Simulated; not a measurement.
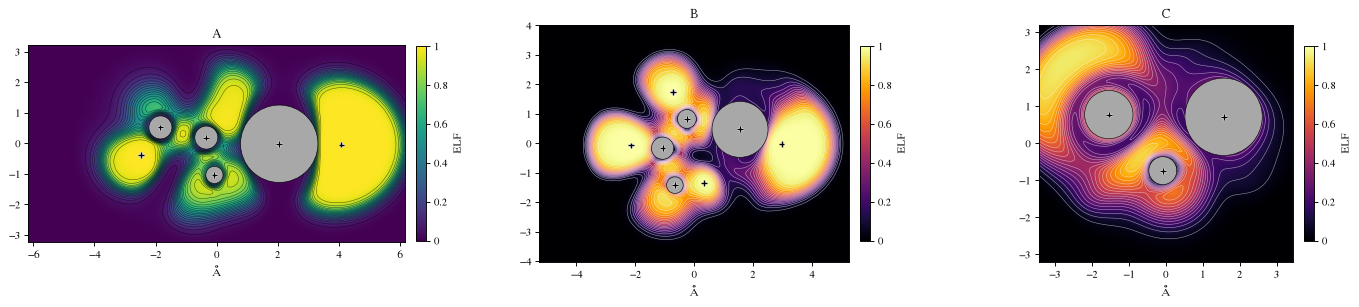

The electron localisation function of 3 systems, each on a plane through atoms (crosses mark nuclei in the plane; grey discs cover the cores).

Theory: isolated molecule in a Gaussian basis; Kohn-Sham density functional theory, functional PBE0.

System 1: C₂H₄NaO (charge −1), the plane of atoms C2, Na3 and O4. Geometry: B3LYP-D3(BJ)/def2-SVPD.

```xyz
8

C     0.8380    0.7496    2.8629
C    -0.0952    0.7010    1.6411
Na   -1.5819    0.3148   -0.1944
O    -0.2420    1.7930    1.0517
H     0.2811    0.3976    3.7483
H     1.6609    0.0307    2.7074
H     1.2467    1.7649    3.0463
H    -2.8520   -0.1524   -1.7132
```

System 2: CH₂AgSn (charge +1), the plane of atoms Ag2, C1 and Sn3. Geometry: B3LYP-D3(BJ)/def2-SVP; core potentials replace the inner electrons of Ag and Sn.

```yaml
atoms:
  - { symbol: C, position_ang: [0.5172, 0.1751, -0.3477] }
  - { symbol: Ag, position_ang: [-0.4713, 0.5588, 1.5720] }
  - { symbol: Sn, position_ang: [-0.2469, -1.7789, -0.4510] }
  - { symbol: H, position_ang: [0.1106, 0.9672, -0.9988] }
  - { symbol: H, position_ang: [1.5822, 0.3451, -0.1167] }
```

System 3: CH₄CuNO, the molecular plane. Geometry: B3LYP/6-31G*.

```yaml
atoms:
  - { symbol: C, position_ang: [1.6615, 0.2810, 0.4718] }
  - { symbol: Cu, position_ang: [-0.9342, -0.4208, 0.1794] }
  - { symbol: N, position_ang: [0.8475, -0.7181, 0.5195] }
  - { symbol: O, position_ang: [1.2470, 1.5049, 0.1859] }
  - { symbol: H, position_ang: [0.2630, 1.4155, 0.0434] }
  - { symbol: H, position_ang: [2.7320, 0.2197, 0.6552] }
  - { symbol: H, position_ang: [1.3126, -1.5941, 0.7513] }
  - { symbol: H, position_ang: [-2.3262, 0.0330, -0.1257] }
```

**Which map belongs to which system?**

Panel A is system 1, C₂H₄NaO: the plane holds C, Na, O and H. C–O (1.25 Å): the ELF peaks at about 0.85 between the atoms; a short, strongly polar bond. Panel B is system 3, CH₄CuNO: the plane holds C, Cu, N, O and H. C–N (1.29 Å): the ELF peaks at about 0.90 between the atoms: a covalent bond. Panel C is system 2, CH₂AgSn: the plane holds C, Ag and Sn. C–Sn (2.10 Å): the ELF peaks at about 0.90 in the valence shell of C, 0.7 Å from its nucleus, and drops to about 0.20 between the two atoms.

Time and hardware: 3 timed runs behind this (inputs of 5 to 8 atoms) took 4.2 to 6 s of wall time each, on 2 threads of Arm Neoverse V1 or Arm Neoverse V2. Launch command: `dft run input.yaml --threads 2 --pin off --max-ram 4350MiB --events-out events.jsonl --progress --plain --runs-dir runs`. The hosts were shared, and the program was a development build.
